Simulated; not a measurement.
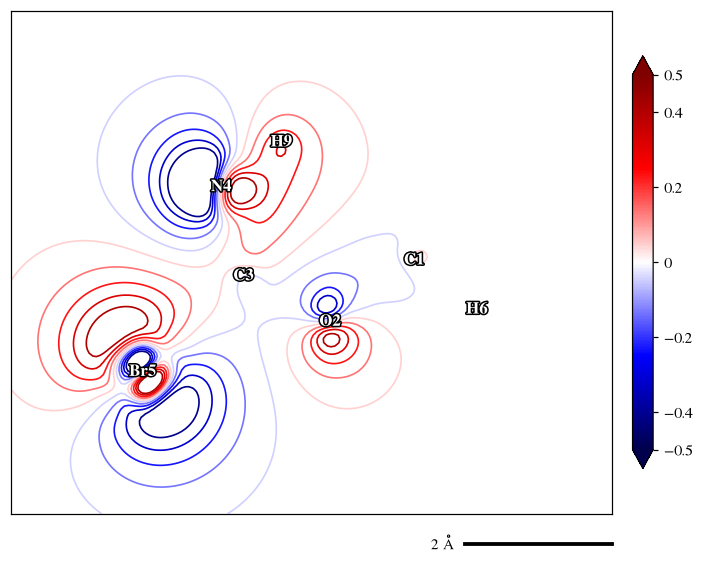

Figure. C$_{2}$H$_{4}$BrNO (SMILES COC(=N)Br). The HOMO−1 on the plane of atoms O2, C1 and H6 (values in Å⁻³ᐟ²; the overall sign is arbitrary).

Geometry: PBE0-D4/def2-TZVP.

These are results of RKS PBE0-D4/def2-TZVPP, not measurements.

```xyz
9

C    -0.8665   -0.8069    0.0828
O    -0.6633    0.5688   -0.2027
C     0.6010    0.9957   -0.1619
N     1.6699    0.3978    0.0870
Br    0.6279    2.8438   -0.5723
H    -1.9386   -0.9696    0.0040
H    -0.5321   -1.0493    1.0954
H    -0.3455   -1.4376   -0.6429
H     1.5356   -0.5888    0.2933
```

**What is the character of this orbital?**

It lies mainly on Br5 (about 60 %) and N4 (about 25 %). Its energy is −8.11 eV.

Time and hardware: the PBE0-D4/def2-TZVPP single point behind this (9 atoms in its input) took 1.9 s of wall time on 4 threads of Intel Xeon Platinum 8488C. The host was shared with other jobs. The program was a development build.
